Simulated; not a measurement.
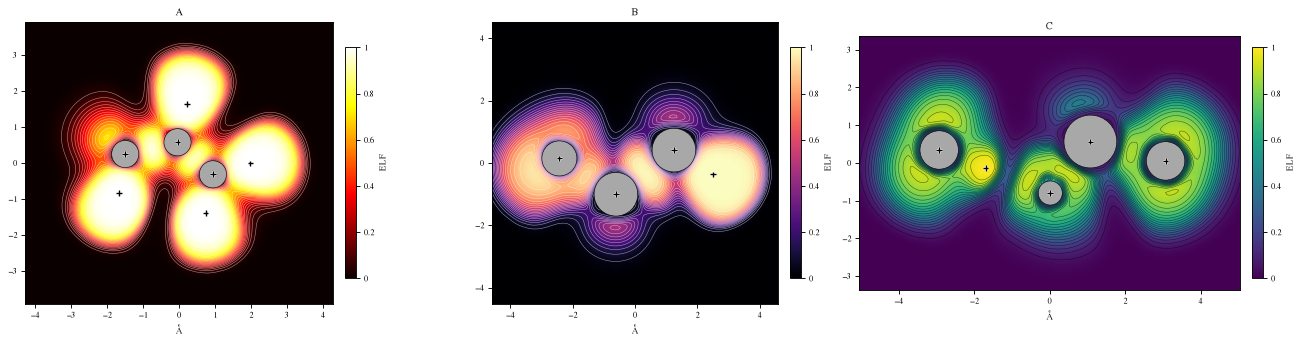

The electron localisation function of 3 systems, each on a plane through atoms (crosses mark nuclei in the plane; grey discs cover the cores).

Computed with an electronic-structure code, RKS PBE0-D4/def2-TZVPP.

System 1: ClH₄NSi···HCl, the plane of atoms N2, Si1 and Cl5. The reactant side of a reaction path; geometry: PBE0-D4/def2-TZVP.

```yaml
atoms:
  - { symbol: Si, position_ang: [-0.4475, 0.2016, -0.9895] }
  - { symbol: N, position_ang: [-0.0478, -0.6474, 0.4634] }
  - { symbol: H, position_ang: [-1.1906, 1.4166, -0.6031] }
  - { symbol: H, position_ang: [0.8142, 0.4776, -1.7032] }
  - { symbol: Cl, position_ang: [-1.6518, -0.8761, -2.2642] }
  - { symbol: H, position_ang: [1.0188, 0.4694, 1.4606] }
  - { symbol: Cl, position_ang: [1.7827, 1.2787, 2.1683] }
  - { symbol: H, position_ang: [0.5301, -1.4726, 0.3672] }
  - { symbol: H, position_ang: [-0.8081, -0.8478, 1.1005] }
```

System 2: H₆SSi₂···H₂, the plane of atoms Si5, Si1 and S7. The product side of a reaction path; geometry: PBE0-D4/def2-TZVP.

```xyz
11

Si   -0.5548    0.8567   -0.9738
H    -0.6240   -3.2474    1.0645
H    -0.2669    2.0854   -1.7637
H    -2.0281    0.6897   -0.8833
Si    0.4293    0.9878    1.1430
H    -0.4601   -2.8530    0.4512
S     0.1145   -0.9056   -2.0011
H     1.9092    0.9525    0.9842
H     0.0059   -0.1683    1.9743
H     0.0531    2.2538    1.8291
H     1.4222   -0.6516   -1.8243
```

System 3: SiH₄···C₃H₆, the plane of atoms C4, C2 and H9. The product side of a reaction path; geometry: PBE0-D4/def2-TZVP.

```yaml
atoms:
  - { symbol: Si, position_ang: [1.1503, -0.9331, 1.7882] }
  - { symbol: C, position_ang: [-1.1007, 0.4662, -0.7102] }
  - { symbol: C, position_ang: [-0.3687, -0.2044, -1.8197] }
  - { symbol: C, position_ang: [-0.6901, 1.5546, -0.0732] }
  - { symbol: H, position_ang: [0.7098, 0.2230, 2.6069] }
  - { symbol: H, position_ang: [-0.0277, -1.7203, 1.3450] }
  - { symbol: H, position_ang: [1.9143, -0.4623, 0.6060] }
  - { symbol: H, position_ang: [2.0292, -1.8045, 2.6135] }
  - { symbol: H, position_ang: [-2.0426, 0.0101, -0.4106] }
  - { symbol: H, position_ang: [-0.9807, -0.2422, -2.7262] }
  - { symbol: H, position_ang: [0.5633, 0.3129, -2.0542] }
  - { symbol: H, position_ang: [-0.1299, -1.2408, -1.5597] }
  - { symbol: H, position_ang: [0.2426, 2.0451, -0.3352] }
  - { symbol: H, position_ang: [-1.2693, 1.9956, 0.7295] }
```

**Match each panel to its system.**

Panel A is system 3, SiH₄···C₃H₆: the plane holds C and H. C–C (1.33 Å): the ELF peaks at about 0.95 between the atoms: a multiple bond. Panel B is system 2, H₆SSi₂···H₂: the plane holds Si, S and H. Si–S (2.15 Å): the ELF peaks at about 0.90 between the atoms (a covalent bond). Panel C is system 1, ClH₄NSi···HCl: the plane holds Si, N, Cl and H. N2···H6 (1.84 Å): the ELF dips to about 0.30 between them.

Time and hardware: 3 timed runs behind this (PBE0-D4/def2-TZVPP; inputs of 9 to 14 atoms) took 2.5 to 3.1 s of wall time each, on 4 threads of Arm Neoverse V1 or Arm Neoverse V2. Launch command: `dft run in.yaml --threads 4 --pin off --events-out ev --progress --plain --max-ram 9574MiB`. The hosts were shared with other jobs. The program was a development build.
